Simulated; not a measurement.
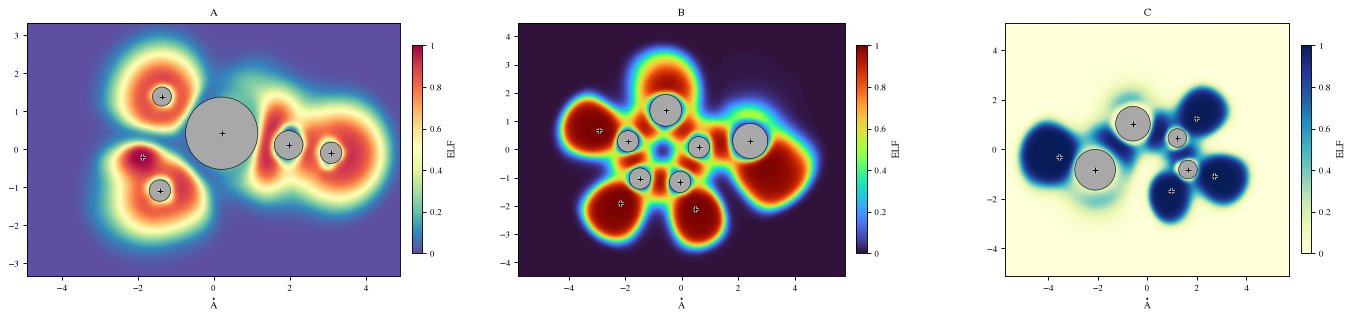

The ELF of 3 systems, each on a plane through atoms (crosses mark nuclei in the plane; grey discs cover the cores).

All numbers below come from isolated molecule in a Gaussian basis; Kohn-Sham density functional theory, functional PBE0.

System 1: C6H9PS (SMILES CP(C)c1cccs1), the plane of atoms P7, C3 and S8. Geometry: PBE-D3(BJ)/def2-SVP.

```json
{"atom": "C", "x (Å)": "-1.0423", "y (Å)": "0.6478", "z (Å)": "2.6212"}
{"atom": "C", "x (Å)": "1.1720", "y (Å)": "-0.6583", "z (Å)": "1.4131"}
{"atom": "C", "x (Å)": "-0.8922", "y (Å)": "0.4321", "z (Å)": "-0.2097"}
{"atom": "C", "x (Å)": "-1.0731", "y (Å)": "1.1894", "z (Å)": "-1.3608"}
{"atom": "C", "x (Å)": "-1.9490", "y (Å)": "0.5858", "z (Å)": "-2.3135"}
{"atom": "C", "x (Å)": "-2.4351", "y (Å)": "-0.6351", "z (Å)": "-1.8838"}
{"atom": "P", "x (Å)": "0.1601", "y (Å)": "0.8984", "z (Å)": "1.2149"}
{"atom": "S", "x (Å)": "-1.8255", "y (Å)": "-1.0485", "z (Å)": "-0.3191"}
{"atom": "H", "x (Å)": "-1.8311", "y (Å)": "1.4235", "z (Å)": "2.5652"}
{"atom": "H", "x (Å)": "-0.5021", "y (Å)": "0.7730", "z (Å)": "3.5815"}
{"atom": "H", "x (Å)": "-1.5217", "y (Å)": "-0.3529", "z (Å)": "2.6043"}
{"atom": "H", "x (Å)": "1.8609", "y (Å)": "-0.7540", "z (Å)": "0.5510"}
{"atom": "H", "x (Å)": "1.7820", "y (Å)": "-0.5744", "z (Å)": "2.3353"}
{"atom": "H", "x (Å)": "0.5466", "y (Å)": "-1.5729", "z (Å)": "1.4757"}
{"atom": "H", "x (Å)": "-0.5778", "y (Å)": "2.1604", "z (Å)": "-1.5033"}
{"atom": "H", "x (Å)": "-2.2128", "y (Å)": "1.0336", "z (Å)": "-3.2817"}
{"atom": "H", "x (Å)": "-3.1208", "y (Å)": "-1.3159", "z (Å)": "-2.4042"}
```

System 2: CH2CuFO2, the plane of atoms F3, Cu2 and O4. Geometry: PBE0-D3(BJ)/pcseg-1.

```yaml
atoms:
  - { symbol: C, position_ang: [-0.6955, 1.6446, 0.6504] }
  - { symbol: Cu, position_ang: [0.5396, 0.3574, 0.5267] }
  - { symbol: F, position_ang: [1.9282, -0.7459, 1.0391] }
  - { symbol: O, position_ang: [0.9185, -0.9748, -1.2099] }
  - { symbol: O, position_ang: [-1.4799, 2.4603, 0.7215] }
  - { symbol: H, position_ang: [1.4434, -0.6472, -1.9509] }
  - { symbol: H, position_ang: [1.5752, -1.2515, -0.5144] }
```

System 3: C3H10GeSi, the plane of atoms C1, C2 and H8. Geometry: B3LYP/def2-SVP.

```csv
atom,x (Å),y (Å),z (Å)
C,-1.3580,-1.9004,0.5759
C,-1.0520,-1.1177,-0.4683
C,0.4849,1.5458,-0.8834
Ge,-2.1607,1.6440,1.4798
Si,-1.2044,0.7581,-0.5411
H,-1.2363,-2.9894,0.5429
H,-1.7461,-1.4957,1.5182
H,-0.6690,-1.6125,-1.3738
H,-2.1219,1.1154,-1.6705
H,0.9148,1.1458,-1.8166
H,1.1934,1.3376,-0.0658
H,0.3961,2.6385,-0.9932
H,-1.2791,1.3520,2.7173
H,-2.3051,3.1801,1.3724
H,-3.5649,1.0638,1.7637
```

Which map belongs to which system?

Panel A is system 2, CH2CuFO2: the plane holds C, Cu, F, O and H. C–O (1.13 Å): the ELF peaks at about 0.85 between the atoms; a multiple bond. Panel B is system 1, C6H9PS: the plane holds C, P, S and H. C–C (1.38 Å): the ELF peaks at about 0.95 between the atoms (localised, covalent bonding). Panel C is system 3, C3H10GeSi: the plane holds C, Ge, Si and H. C–C (1.34 Å): the ELF peaks at about 0.90 between the atoms: a multiple bond.

Timing: 3 timed runs behind this (inputs of 7 to 17 atoms) needed 7.2 to 17 s of wall time each, on 1 to 4 threads of Arm Neoverse V1. Launch command of the longest: `dft run input.yaml --threads 1 --pin off --max-ram 2610MiB --events-out events.jsonl --progress --plain --runs-dir runs`. The hosts were shared, so the times are rough. The program was a development build.
